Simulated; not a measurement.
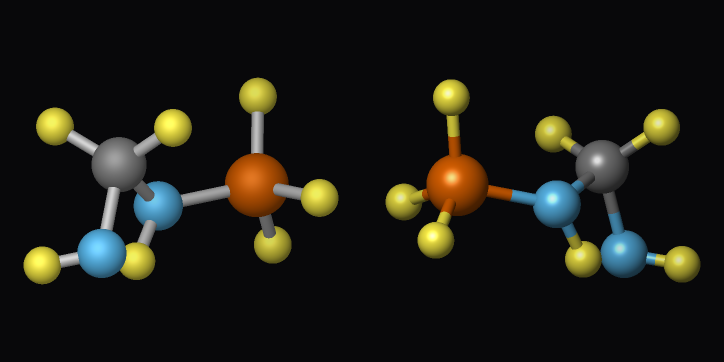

(Drawn from a calculation with the program.)

Two views of one molecule. Colours: boron grey, oxygen blue, hydrogen yellow, silicon orange.

Geometry: start.

Count the atoms of each element.

Answer. BH7O2Si, 11 atoms: 1 boron, 7 hydrogen, 2 oxygen and 1 silicon.

How many bonds of each kind are drawn?

Answer. 3 Si–H, 2 B–O, 2 B–H, 2 O–H, 1 O–Si. Sticks follow a distance rule.

Cost: the PBE0-D4/def2-SVP run behind this (11 atoms in its input) took 36 s (wall time) on 4 threads of Intel Xeon Platinum 8488C. The host was shared with other jobs. The program was a development build.
